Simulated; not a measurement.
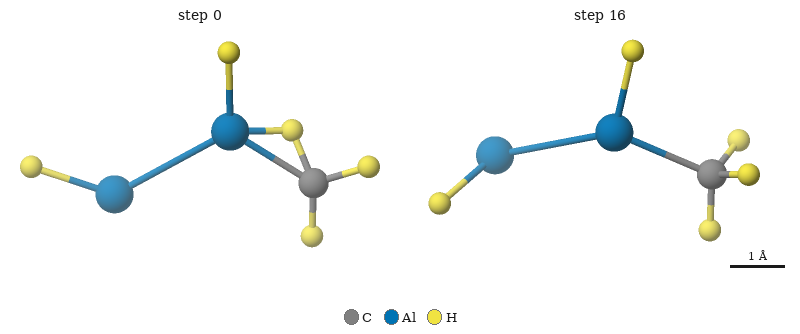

The structure of CH$_{5}$Al$_{2}$ (charge −1) before (left) and after (right) a relaxation, at one scale.

A ball-and-stick model, seen at a tilt.

The calculation used RKS PBE-D4/def2-SVPD.

Input
```yaml
crystal:
  periodic: [false, false, false]
  atoms:
    - {symbol: C, position_ang: [-0.954545, 1.147119, -1.110323]}
    - {symbol: Al, position_ang: [-0.371104, 0.675659, 0.580543]}
    - {symbol: Al, position_ang: [1.075202, -1.427298, 0.662287]}
    - {symbol: H, position_ang: [-1.578074, 2.003537, -1.379463]}
    - {symbol: H, position_ang: [-0.687975, 0.554802, -1.988663]}
    - {symbol: H, position_ang: [-0.732257, 1.512455, 1.926319]}
    - {symbol: H, position_ang: [-1.290283, 1.066471, -0.108137]}
    - {symbol: H, position_ang: [1.777125, -2.148647, 1.949491]}
basis:
  gaussian: {orbitals: def2-SVPD}
total_charge: -1
hamiltonian: {xc: pbe, dispersion: d4}
relax: {f_tol: 0.03, max_steps: 250}
```

Command:
```bash
dft run in.yaml --threads 2 --pin off --events-out ev --progress --plain --max-ram 4352MiB
```

> Summarise the run.

After 15 accepted moves (16 points after the start) the energy has fallen by 5.298 eV. The largest force component goes from 10 to 0.023 eV/Å. The line search rejected the trial step at point 10 of the run, counted from 0. H7 moves most after the best rigid fit: 1.17 Å. Largest moves by element: H 1.17 Å, Al 0.91 Å, C 0.17 Å. Among the contacts that change: Al2–H7 1.213 → 2.650 Å, C1–Al2 1.850 → 2.039 Å, C1–H7 1.060 → 1.114 Å, Al2–Al3 2.554 → 2.600 Å. Bonds break: Al2–H7 (1.21 → 2.65 Å). Among the angles between lasting bonds that change: Al2–C1–H7 38.4° → 110.9°, H5–C1–H7 142.8° → 107.3°, Al2–Al3–H8 129.2° → 108.9°.

Cost: the run behind this (8 atoms in its input) needed 29 s of wall time on 2 threads of Intel Xeon Platinum 8223CL. The host was shared, so the time is rough. The program was a development build.
